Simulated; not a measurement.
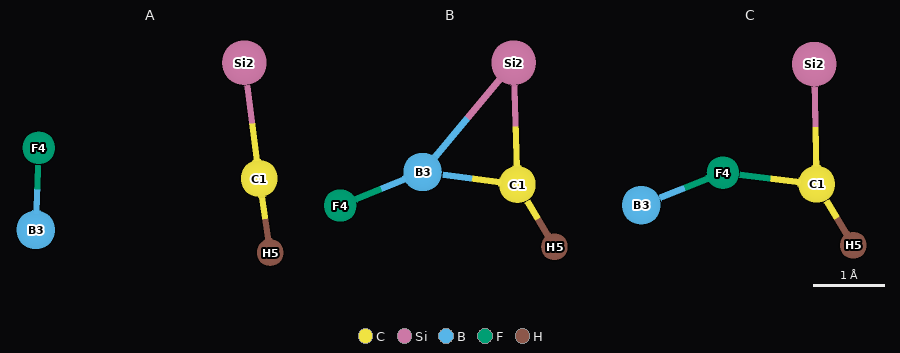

3 geometries from one relaxation of CHBFSi (multiplicity 2), in shuffled order. Style: ball-and-stick. Shown at a tilt.



Method: UKS PBE-D4/def2-SVP. (force threshold 0.03 eV/Å; at most 250 steps)

> Put them in the order of the run, from the start to the converged end.

C, A, B. They are steps 0, 23, 39, at +216.9 kcal/mol, +97.5 kcal/mol relative to the last. The largest move after the best rigid fit is that of F4, 1.32 Å. By element the largest moves are F 1.32 Å, B 1.30 Å, H 0.03 Å, Si 0.02 Å, C 0.01 Å. Some distances before and after: C1–F4 1.460 → 2.709 Å, Si2–F4 2.029 → 3.246 Å, C1–B3 2.682 → 1.479 Å, Si2–B3 3.226 → 2.034 Å. New bonds form: C1–B3 (2.68 → 1.48 Å), Si2–B3 (3.23 → 2.03 Å). Bonds break: C1–F4 (1.46 → 2.71 Å). Over 35 accepted moves (39 points after the start) the energy falls by 216.9 kcal/mol. Largest force component: 7.3 eV/Å at the start, 0.016 eV/Å at the end. The line search rejected the trial steps at points 8, 10, 14, 18 of the run, counted from 0.

Time and hardware: the run behind this (5 atoms in its input) took 1.7 min of wall time on 2 threads of Arm Neoverse V2. Command: `dft run in.yaml --threads 2 --pin off --events-out ev --progress --plain --max-ram 4352MiB`. The host was shared, so the time is rough. The program was a development build.
